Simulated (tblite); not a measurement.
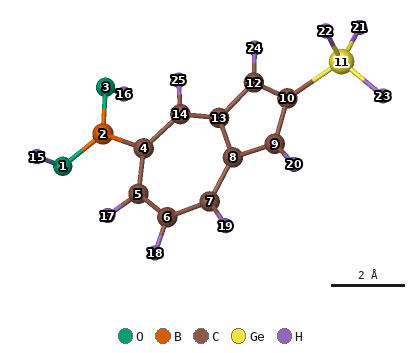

*The input geometry (ball-and-stick view, seen at a tilt; atoms are numbered from 1 in the order of the input). Sticks mark near contacts.*

# C10H11BGeO2: geometry relaxation (part 1 of 2)

System: C10H11BGeO2, SMILES OB(O)c1cccc2c[c]([GeH3])cc-2c1.
Method: GFN2-xTB geometry optimisation, gas phase (tblite 0.8.0).

The input
```
{"job": {"xc": "GFN2-xTB", "basis": "xTB", "kind": "relax"}, "charge": 0, "multiplicity": 1}
O     -4.737700    -0.107500    -0.125400
B     -3.521000     0.528200     0.346800
O     -3.611600     1.680000     1.244900
C     -2.092400    -0.035900    -0.082700
C     -2.091800    -1.149100    -0.944200
C     -1.035400    -1.870900    -1.510000
C      0.339400    -1.694000    -1.353200
C      0.965700    -0.726300    -0.575700
C      2.337100    -0.612100    -0.456800
C      2.594200     0.453300     0.382600
Ge     4.344600     1.005400     0.935600
C      1.410100     1.007400     0.815100
C      0.359800     0.313700     0.249000
C     -0.967200     0.610600     0.459700
H     -4.964800    -0.781100     0.559800
H     -3.645900     2.464700     0.643500
H     -3.057000    -1.519200    -1.262800
H     -1.317600    -2.693600    -2.159100
H      0.976400    -2.386900    -1.880700
H      3.079600    -1.238500    -0.924000
H      4.331800     2.534200     1.241500
H      4.745000     0.231300     2.218200
H      5.372900     0.715700    -0.178700
H      1.319500     1.841100     1.493400
H     -1.144500     1.453700     1.132500
```

The first line tells a small driver script what to run in tblite; the rest is the geometry in Å.

Run as:
```bash
OMP_NUM_THREADS=1 python <driver script> task.json out
```

Output
```
step      E/eV     max force
  0   -1041.52440    2.569
  1   -1041.78596    1.602
  2   -1041.91761    0.754
  3   -1041.94761    0.738
  4   -1041.97424    0.343
  5   -1041.98978    0.281
  6   -1042.00591    0.421
  7   -1042.01553    0.298
  8   -1042.02194    0.206
  9   -1042.02732    0.210
 10   -1042.03205    0.194
 11   -1042.03508    0.112
 12   -1042.03682    0.112
 13   -1042.03838    0.126
 14   -1042.04057    0.155
 15   -1042.04443    0.210
 16   -1042.05322    0.401
 17   -1042.04476    1.637
 18   -1042.07847    0.507
 19   -1042.10561    0.595
 20   -1041.99296    1.608
 21   -1042.10934    0.694
 22   -1042.16263    2.369
 23   -1042.27431    1.281
 24   -1042.41646    1.344
 25   -1042.46284    1.180
 26   -1042.52463    0.686
 27   -1042.59238    1.419
 28   -1042.67763    0.580
 29   -1042.71764    0.446
 30   -1042.75328    0.687
 31   -1042.76958    0.692
 32   -1042.79560    0.561
 33   -1042.80854    0.674
 34   -1042.82118    0.227
 35   -1042.82775    0.191
 36   -1042.83318    0.195
 37   -1042.83576    0.212
 38   -1042.83871    0.208
 39   -1042.84197    0.204
 40   -1042.84622    0.169
 41   -1042.85044    0.192
 42   -1042.85419    0.179
 43   -1042.85737    0.177
 44   -1042.86051    0.184
 45   -1042.86378    0.158
 46   -1042.86693    0.154
 47   -1042.86952    0.116
 48   -1042.87182    0.110
 49   -1042.87365    0.097
 50   -1042.87499    0.078
 51   -1042.87598    0.066
 52   -1042.87702    0.074
 53   -1042.87820    0.070
 54   -1042.87926    0.073
 55   -1042.87998    0.069
 56   -1042.88054    0.056
 57   -1042.88117    0.053
 58   -1042.88188    0.058
 59   -1042.88245    0.049
 60   -1042.88279    0.049
 61   -1042.88301    0.047
 62   -1042.88326    0.048
 63   -1042.88351    0.048
 64   -1042.88374    0.052
 65   -1042.88395    0.050
 66   -1042.88417    0.050
 67   -1042.88443    0.046
 68   -1042.88467    0.045
 69   -1042.88488    0.043
 70   -1042.88513    0.042
 71   -1042.88549    0.046
 72   -1042.88599    0.055
 73   -1042.88660    0.058
 74   -1042.88725    0.064
 75   -1042.88794    0.062
 76   -1042.88863    0.058
 77   -1042.88916    0.042
 78   -1042.88945    0.034
 79   -1042.88945    0.034
 80   -1042.88955    0.031
 81   -1042.88979    0.026
 82   -1042.88987    0.025
 83   -1042.89000    0.022
 84   -1042.89008    0.023
 85   -1042.89017    0.021
 86   -1042.89024    0.017
 87   -1042.89029    0.020
 88   -1042.89034    0.021
 89   -1042.89039    0.015
 90   -1042.89045    0.019
 91   -1042.89050    0.022
 92   -1042.89055    0.020
 93   -1042.89061    0.018
 94   -1042.89068    0.017
 95   -1042.89075    0.019
 96   -1042.89082    0.023
 97   -1042.89090    0.027
 98   -1042.89100    0.025
 99   -1042.89109    0.019
100   -1042.89116    0.016
101   -1042.89121    0.016
102   -1042.89128    0.020
103   -1042.89137    0.022
104   -1042.89147    0.023
105   -1042.89156    0.023
106   -1042.89163    0.019
107   -1042.89169    0.021
108   -1042.89175    0.019
109   -1042.89180    0.014
110   -1042.89184    0.016
111   -1042.89189    0.016
112   -1042.89194    0.017
113   -1042.89201    0.018
114   -1042.89207    0.018
115   -1042.89213    0.023
116   -1042.89220    0.023
117   -1042.89228    0.024
118   -1042.89234    0.022
119   -1042.89240    0.019
120   -1042.89244    0.018
121   -1042.89249    0.016
122   -1042.89253    0.015
123   -1042.89256    0.013
124   -1042.89260    0.013
125   -1042.89264    0.013
126   -1042.89267    0.011
127   -1042.89270    0.009
128   -1042.89272    0.010
129   -1042.89274    0.009
130   -1042.89275    0.009
131   -1042.89277    0.009
132   -1042.89278    0.009
133   -1042.89279    0.009
134   -1042.89280    0.008
135   -1042.89280    0.007
136   -1042.89281    0.006
137   -1042.89282    0.008
138   -1042.89283    0.009
139   -1042.89284    0.007
140   -1042.89285    0.006
141   -1042.89286    0.006
142   -1042.89287    0.009
143   -1042.89289    0.013
144   -1042.89291    0.014
145   -1042.89294    0.009
146   -1042.89295    0.006
147   -1042.89296    0.007
148   -1042.89297    0.008
149   -1042.89299    0.010
150   -1042.89301    0.013
151   -1042.89303    0.011
152   -1042.89304    0.008
153   -1042.89305    0.008
154   -1042.89306    0.006
155   -1042.89306    0.007
156   -1042.89307    0.006
157   -1042.89308    0.007
158   -1042.89309    0.007
159   -1042.89309    0.005
160   -1042.89310    0.005
161   -1042.89310    0.004
162   -1042.89311    0.006
163   -1042.89312    0.007
164   -1042.89312    0.006
165   -1042.89313    0.006
166   -1042.89314    0.005
167   -1042.89314    0.009
168   -1042.89315    0.011
169   -1042.89316    0.008
170   -1042.89317    0.007
171   -1042.89318    0.007
172   -1042.89318    0.011
173   -1042.89320    0.013
174   -1042.89321    0.010
175   -1042.89321    0.004
176   -1042.89322    0.003
```

Trajectory as extended XYZ (Å, eV, eV/Å), 12 frames, from step=0 to step=176
```
25
Properties=species:S:1:pos:R:3:forces:R:3 step=0 energy=-1041.52440
O    -4.7377   -0.1075   -0.1254    1.4830  -0.1560   1.8640
B    -3.5210    0.5282    0.3468   -0.9610   0.4400   0.4510
O    -3.6116    1.6800    1.2449    0.0590  -0.4950  -2.5200
C    -2.0924   -0.0359   -0.0827   -0.6810   0.1550   0.1960
C    -2.0918   -1.1491   -0.9442    0.7590  -0.1340  -0.2420
C    -1.0354   -1.8709   -1.5100    0.0140   0.1910   0.2010
C     0.3394   -1.6940   -1.3532   -0.6370   0.3520   0.3210
C     0.9657   -0.7263   -0.5757   -0.4490  -1.2680  -0.9680
C     2.3371   -0.6121   -0.4568    0.2550  -0.3080  -0.2670
C     2.5942    0.4533    0.3826    1.1990   0.3240   0.3680
Ge    4.3446    1.0054    0.9356    0.7230   0.4360   0.3030
C     1.4101    1.0074    0.8151   -0.0440   0.7250   0.5930
C     0.3598    0.3137    0.2490   -0.7310   0.1720   0.0780
C    -0.9672    0.6106    0.4597   -0.3060  -0.1890  -0.2020
H    -4.9648   -0.7811    0.5598   -0.0120   0.9240  -1.0580
H    -3.6459    2.4647    0.6435   -0.0600  -0.9260   1.1280
H    -3.0570   -1.5192   -1.2628   -0.1880   0.2100   0.1760
H    -1.3176   -2.6936   -2.1591   -0.0670   0.0740   0.0530
H     0.9764   -2.3869   -1.8807    0.1260  -0.0250  -0.0510
H     3.0796   -1.2385   -0.9240   -0.0860   0.0550  -0.0130
H     4.3318    2.5342    1.2415    0.1160  -0.7700  -0.0950
H     4.7450    0.2313    2.2182   -0.0390   0.3990  -0.5450
H     5.3729    0.7157   -0.1787   -0.3340   0.1210   0.5100
H     1.3195    1.8411    1.4934    0.0150  -0.0280  -0.0660
H    -1.1445    1.4537    1.1325   -0.1540  -0.2780  -0.2120
25
Properties=species:S:1:pos:R:3:forces:R:3 step=16 energy=-1042.05322
O    -4.6485   -0.1897   -0.0287    0.1320  -0.2930   0.0770
B    -3.5328    0.5135    0.3395   -0.1400   0.0330   0.0020
O    -3.6454    1.6515    1.0955   -0.1490  -0.1080   0.0130
C    -2.1122   -0.0452   -0.1051   -0.1170   0.0620  -0.0450
C    -2.1090   -1.1539   -0.9673    0.0410   0.0540   0.0540
C    -1.0616   -1.8747   -1.5133    0.0900  -0.0160  -0.0340
C     0.3073   -1.6993   -1.3532    0.0720  -0.0130  -0.0130
C     0.9667   -0.7546   -0.5921    0.0520   0.0420   0.0070
C     2.3504   -0.6067   -0.4541    0.0180  -0.1530  -0.0660
C     2.6386    0.4554    0.4076   -0.0520  -0.1250  -0.0940
Ge    4.4170    1.0292    0.9668   -0.2480  -0.0390  -0.0810
C     1.4168    0.9990    0.8137    0.1480   0.1150   0.1250
C     0.3520    0.3032    0.2410    0.1180   0.0760   0.0370
C    -0.9862    0.5890    0.4304    0.0460  -0.0710  -0.0990
H    -5.1628   -0.7432    0.5527   -0.0130   0.4010  -0.0090
H    -3.6795    2.5339    0.7441    0.0880  -0.1480  -0.0090
H    -3.0964   -1.5062   -1.2591    0.0780   0.1490   0.0930
H    -1.3433   -2.6923   -2.1654   -0.0420  -0.0210  -0.0030
H     0.9426   -2.3944   -1.8924    0.0150   0.0030  -0.0010
H     3.0822   -1.2249   -0.9391    0.0830  -0.0700  -0.0530
H     4.4397    2.4911    1.2720   -0.0170   0.0180  -0.0090
H     4.8748    0.3240    2.2031   -0.0180  -0.0300   0.0100
H     5.4311    0.7561   -0.0950   -0.0080  -0.0100  -0.0190
H     1.3325    1.8386    1.4695   -0.1210   0.2260   0.1970
H    -1.1850    1.4247    1.0981   -0.0550  -0.0820  -0.0810
25
Properties=species:S:1:pos:R:3:forces:R:3 step=32 energy=-1042.79560
O    -4.4966   -0.5451    0.1736   -0.4660  -0.0780   0.3030
B    -3.5617    0.4196    0.3213   -0.0700  -0.0770   0.0470
O    -3.9636    1.5713    0.9149   -0.0080   0.1950  -0.0730
C    -2.1019    0.0167   -0.1567    0.1470   0.0410  -0.0060
C    -2.0720   -1.0925   -1.0149    0.0470  -0.0800   0.0760
C    -1.0334   -1.8468   -1.5419   -0.1250   0.0410   0.0800
C     0.3358   -1.6854   -1.3676   -0.1610   0.0420  -0.0400
C     0.9732   -0.7278   -0.6039   -0.0080  -0.0910  -0.0890
C     2.3547   -0.6164   -0.4466    0.0270   0.0030  -0.0230
C     2.6441    0.4329    0.4187   -0.1480   0.1700   0.0980
Ge    4.3945    1.0248    0.9553    0.2420   0.0330   0.0640
C     1.4359    1.0013    0.8288   -0.2870   0.1380   0.0190
C     0.3635    0.3443    0.2243   -0.0170  -0.0650  -0.0480
C    -0.9821    0.6507    0.3842    0.1200  -0.0110   0.0870
H    -5.3544   -0.3627    0.5821    0.3640   0.0590  -0.2470
H    -3.3863    2.3321    0.9075    0.1390  -0.1050   0.0690
H    -3.0711   -1.4291   -1.2600    0.0740  -0.1290  -0.1510
H    -1.3463   -2.6936   -2.1436    0.0780   0.0750  -0.0530
H     0.9822   -2.3901   -1.8826   -0.0410   0.0260   0.0500
H     3.1022   -1.2280   -0.9093    0.0350  -0.1840  -0.1470
H     4.3829    2.5039    1.2497    0.0510  -0.2130  -0.0250
H     4.8382    0.2957    2.1984    0.0210   0.1300  -0.1220
H     5.4010    0.7373   -0.1311   -0.1070   0.0690   0.1770
H     1.3304    1.8297    1.5032    0.0590   0.1250   0.0790
H    -1.1802    1.4814    1.0655    0.0350  -0.1130  -0.1250
25
Properties=species:S:1:pos:R:3:forces:R:3 step=48 energy=-1042.87182
O    -4.5545   -0.5494    0.2540   -0.0260   0.0250   0.0370
B    -3.5696    0.3701    0.3557   -0.0300  -0.0310   0.0410
O    -3.8711    1.5802    0.8923   -0.0620   0.0350   0.0320
C    -2.1197   -0.0527   -0.1276    0.0370  -0.0690  -0.0460
C    -2.0884   -1.1362   -1.0136    0.0230  -0.0680  -0.0500
C    -1.0367   -1.8407   -1.5744    0.0670  -0.0300   0.0180
C     0.3262   -1.6709   -1.3731    0.0180   0.0070  -0.0370
C     0.9657   -0.7201   -0.6021   -0.0430  -0.0120  -0.0050
C     2.3454   -0.5949   -0.4383   -0.0410  -0.0170  -0.0030
C     2.6145    0.4721    0.4219   -0.0230   0.0250  -0.0110
Ge    4.3802    1.0318    0.9734    0.1020   0.0380   0.0170
C     1.3981    1.0469    0.8058   -0.0370   0.0100   0.0210
C     0.3433    0.3539    0.2093   -0.0140  -0.0140   0.0150
C    -1.0054    0.6146    0.3852   -0.0090  -0.0020  -0.0430
H    -5.3971   -0.2694    0.6146    0.0150   0.0420  -0.0460
H    -3.1509    2.2050    0.9312    0.0230   0.1010   0.0260
H    -3.0725   -1.4848   -1.3000   -0.0130  -0.0260   0.0130
H    -1.3152   -2.6525   -2.2379    0.0060   0.0460   0.0260
H     0.9833   -2.3696   -1.8791   -0.0120  -0.0160  -0.0440
H     3.0828   -1.2217   -0.9094    0.0150   0.0070   0.0270
H     4.4224    2.4965    1.2731   -0.0150  -0.0120  -0.0060
H     4.8596    0.3231    2.2034   -0.0430   0.0000  -0.0140
H     5.3807    0.7454   -0.1013   -0.0210   0.0090   0.0090
H     1.2888    1.8876    1.4691    0.0230   0.0150  -0.0030
H    -1.2209    1.4600    1.0372    0.0610  -0.0600   0.0250
25
Properties=species:S:1:pos:R:3:forces:R:3 step=64 energy=-1042.88374
O    -4.5838   -0.5094    0.2671   -0.0200   0.0010   0.0260
B    -3.5649    0.3707    0.3734    0.0040   0.0050  -0.0020
O    -3.8367    1.5903    0.9130    0.0130   0.0140  -0.0050
C    -2.1250   -0.0904   -0.1191    0.0060  -0.0030  -0.0040
C    -2.0864   -1.1710   -1.0085    0.0080  -0.0090  -0.0050
C    -1.0234   -1.8493   -1.5847    0.0010  -0.0120  -0.0050
C     0.3395   -1.6689   -1.3992    0.0080  -0.0040   0.0150
C     0.9743   -0.7303   -0.6097   -0.0050   0.0210   0.0000
C     2.3508   -0.5917   -0.4372    0.0030   0.0110  -0.0030
C     2.6066    0.4888    0.4121   -0.0030  -0.0080   0.0210
Ge    4.3699    1.0506    0.9740    0.0090   0.0040   0.0000
C     1.3839    1.0492    0.7941   -0.0070   0.0080  -0.0090
C     0.3401    0.3351    0.2022   -0.0090   0.0100   0.0140
C    -1.0085    0.5785    0.3874   -0.0070  -0.0140   0.0230
H    -5.4156   -0.1879    0.6192    0.0260   0.0150  -0.0420
H    -3.1159    2.2172    0.9569   -0.0180  -0.0280  -0.0010
H    -3.0662   -1.5388   -1.2876   -0.0080   0.0030   0.0140
H    -1.2950   -2.6504   -2.2611   -0.0260  -0.0140  -0.0030
H     0.9958   -2.3504   -1.9298   -0.0120  -0.0060  -0.0180
H     3.1026   -1.2166   -0.8868    0.0000   0.0000  -0.0230
H     4.4160    2.5123    1.2793   -0.0100   0.0020   0.0030
H     4.8156    0.3235    2.2037    0.0020   0.0100   0.0010
H     5.3697    0.7593   -0.0970    0.0120   0.0060   0.0050
H     1.2645    1.8999    1.4434    0.0140  -0.0150   0.0020
H    -1.2190    1.4039    1.0644    0.0200   0.0020  -0.0060
```

The GFN2-xTB geometry optimisation behind this (25 atoms in its input) took 2.8 s (wall time) on one thread of AMD EPYC 7B13. The host was shared with other jobs, which can slow a run.
